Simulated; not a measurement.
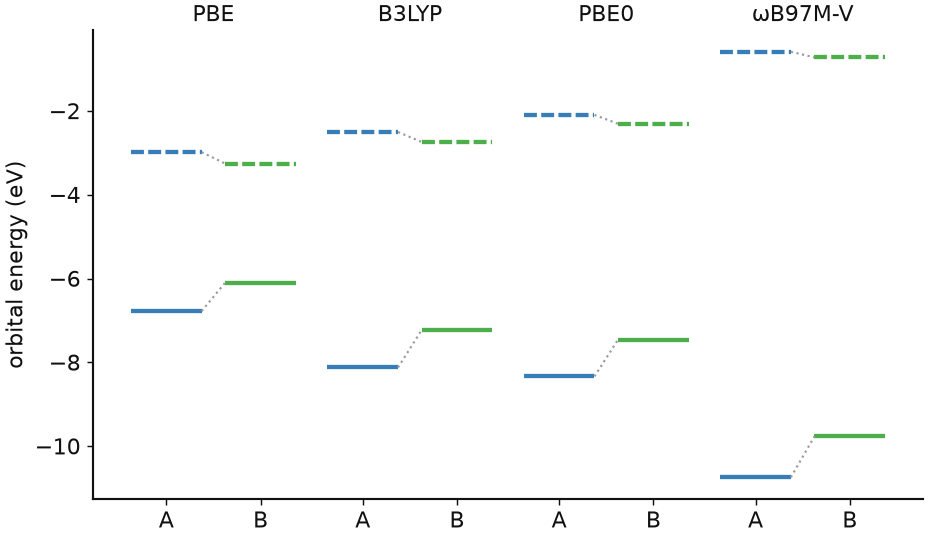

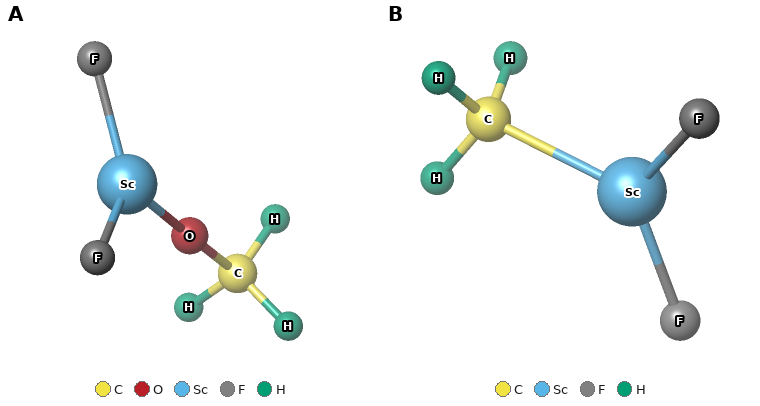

One change: A, CH₃F₂OSc (SMILES C[O][Sc]([F])[F]), becomes B, CH₃F₂Sc (SMILES [CH3][Sc]([F])[F]). CH₃O (bound through O) on Sc is replaced by CH₃. HOMO (solid) and LUMO (dashed) computed in def2-TZVPP at PBE0-D4/def2-TZVP geometries, both minima by their frequencies, gas phase.

What does the change do to HOMO and LUMO?

Answer. PBE: the HOMO rises by 0.68 eV, the LUMO falls by 0.27 eV, and the separation goes from 3.79 to 2.84 eV. B3LYP: the HOMO rises by 0.89 eV, the LUMO falls by 0.24 eV, and the separation goes from 5.62 to 4.49 eV. PBE0: the HOMO rises by 0.88 eV, the LUMO falls by 0.21 eV, and the separation goes from 6.24 to 5.15 eV. ωB97M-V: the HOMO rises by 0.98 eV, the LUMO falls by 0.14 eV, and the separation goes from 10.15 to 9.04 eV.

Do the functionals agree on the effect?

Answer. They agree on the direction for both levels; the HOMO shift lies between 0.68 and 0.98 eV and the LUMO shift between −0.27 and −0.14 eV, while the separations themselves differ by up to 6.4 eV between functionals.

Known limits of this run: one conformer of each flexible molecule.
